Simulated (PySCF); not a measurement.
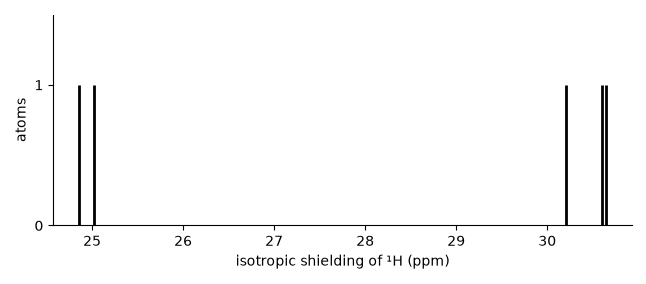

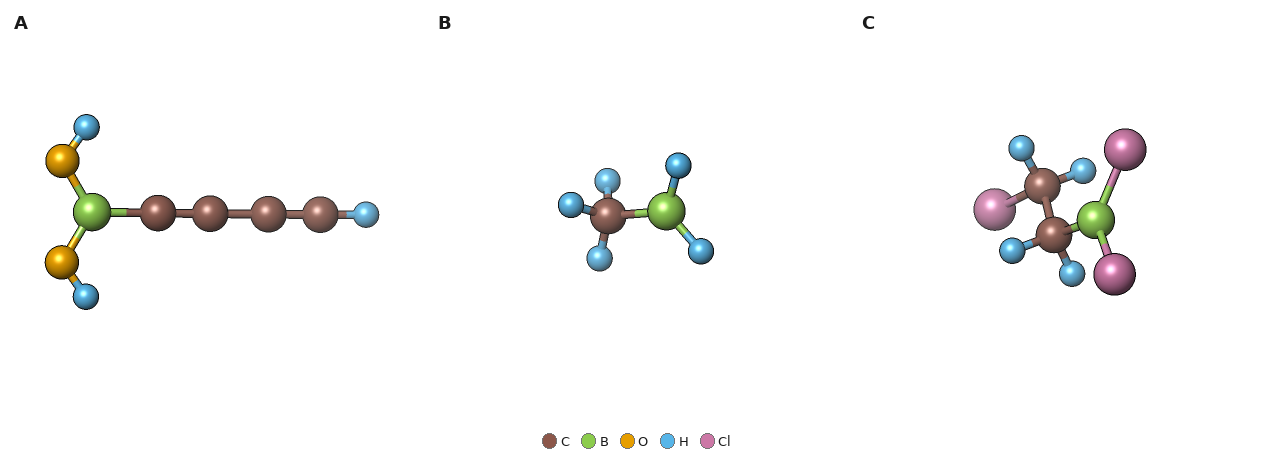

The sticks are computed shieldings of one of the molecules, for one fixed geometry (PBE0-D3(BJ)/def2-SVP) without averaging over rotations. Low shielding means a high chemical shift. Method: GIAO WP04/pcSseg-2 NMR shielding, non-relativistic, gas phase (PySCF 2.14.0).

Match the spectrum to a structure.

B, `BC`. Its 5 H atoms give lines at 24.86, 25.02, 30.21, 30.60, 30.64 ppm.

Cost: 3 timed runs behind this (WP04/pcSseg-2 NMR shielding; inputs of 7 to 10 atoms) took 7.9 to 77 s of wall time each, on one thread of Arm Neoverse N1. The hosts were shared, so the times are rough.
